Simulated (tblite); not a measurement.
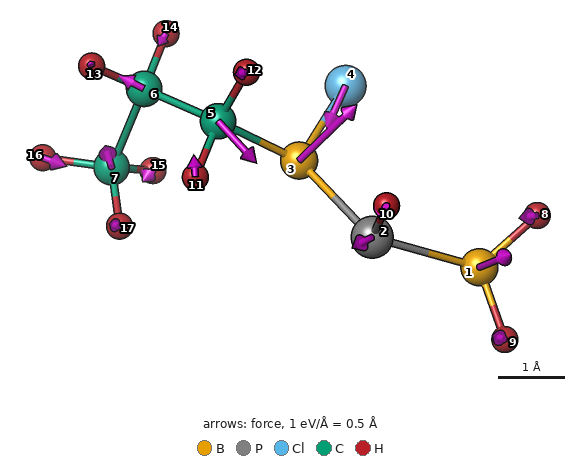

Starting geometry of C3H10B2ClP with the computed forces as purple arrows. Style: ball-and-stick. Shown from a free direction.

These are results of tblite, GFN2-xTB geometry optimisation, gas phase, not measurements. 

Q: What follows when this structure is relaxed?

A: It isn't relaxed: the largest force vector, on B3, is 2.74 eV/Å. The final displacements have little in common with the starting forces (cosine between the two patterns 0.29). The atom that moves furthest after the best rigid fit is H10 (1.41 Å). Largest moves by element: H 1.41 Å, P 0.55 Å, B 0.35 Å, C 0.16 Å, Cl 0.13 Å. Among the contacts that change: B1–P2 1.929 → 1.805 Å, B3–Cl4 1.844 → 1.721 Å, P2–B3 1.922 → 1.843 Å, P2–H10 1.433 → 1.375 Å. Bond angles that change, for instance: P2–B3–C5 113.1° → 122.8°, H8–B1–H9 113.0° → 121.4°, C6–C5–H12 115.2° → 107.7°. Among other motions, groups turn about C6–C7 by about 25°. The energy falls by 44.6 kcal/mol in 109 geometry steps.

Run time: the GFN2-xTB geometry optimisation behind this (17 atoms in its input) took 1.4 s on one thread of Arm Neoverse N1, with a peak memory of 0.18 GiB. The host was shared with other jobs, which can slow a run.
